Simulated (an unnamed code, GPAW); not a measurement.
# Rh chain with two B atoms in line: current against bias, fitted and tested on a withheld row

System: Rh chain with two B atoms in line, 16 Rh and 2 B in the cell. Cell as run: a = 9.000, b = 9.000, c = 39.857 Å, angles 90.0, 90.0, 90.0°, 18 atoms.

Method: unnamed-code plane waves; relaxation of the junction with the lead ends held; PAW set soft_1; GPAW LCAO, PAW setups; Landauer transmission from Green's functions with principal layers (ASE), zero bias (GPAW 26.7.0). Settings shared by all rows: DZP basis, PBE, grid spacing 0.2 Å, smearing width 0.1 eV, energies (-2, 2, 0.025) eV, broadening 0.0001 eV, 1×1×2 SCF mesh, 10 k-points along the leads, period 11.5 Å, temperature 300 K. The run had no spin polarisation, so a magnetic state, which chains and small molecules with open shells often have, wasn't tested. The currents use the zero-bias T(E) throughout, which holds only while the bias is small against the distance to the nearest feature.

Current through one cell, from the zero-bias transmission. not self-consistent under bias; the bias window is split evenly.

Results; the value marked ? is withheld:

```csv
bias (V),current (μA)
0.1,7.9
0.2,16.0
0.5,40.4
1,?
1.5,102.1
2,126.2
```

**Question.** Fit the rows given and predict the current at bias = 1 V.

**Law.** With a transmission fixed at zero bias and a window split evenly, the current is odd in the bias: the first term is the conductance and the next ones follow the change of the transmission across the window. In symbols, I = c1 V + c3 V³ + c5 V⁵, with current in μA.

**Fit.** Least squares on 5 rows gives c1 = 82.294, c3 = -8.2703 and c5 = 0.86785.

```csv
bias (V),computed,fit,computed − fit
0.1,7.9,8.22,-0.32
0.2,16.0,16.39,-0.39
0.5,40.4,40.14,0.26
1.5,102.1,102.12,-0.02
2,126.2,126.20,0.00
```

In this fit the linear term is a conductance of 1.06 G₀ (G₀ = 77.48 μS).

**Prediction.** At bias = 1 V the law predicts 74.89 μA. The computed value is 77.1 μA, 2.21 above the prediction (2.9 % of it). The row lies between fitted rows, so this is an interpolation. The miss is 8.7 times the rms residual of the fit, 0.26.

So the prediction fails: the law follows the fitted rows but not this one.

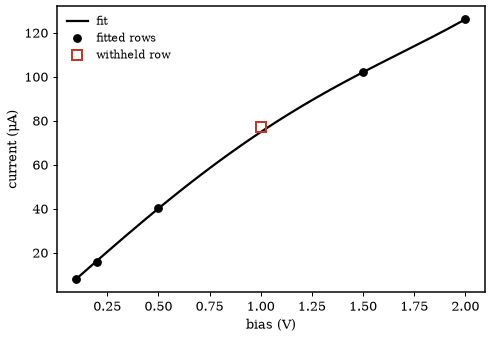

The rows, the fitted law and the withheld row.

Cost of the run (GPAW, transmission, PBE, LCAO, BRh8, 18 atoms, k-mesh 1×1×2, basis dzp, transverse mesh 1×1): 6.5 min of wall time on 1 thread of Intel Xeon Platinum 8488C (Sapphire Rapids), shared host.

[Logs are printed without paths, hosts, clocks, repeated set-up lines and the standing remarks that a program may print on its own settings, such as how far it seeks lower states.]

[Hosts, paths, dates, database ids (printed as entryN), source tags and the programs' standing remarks are cut or masked in the printed files.]
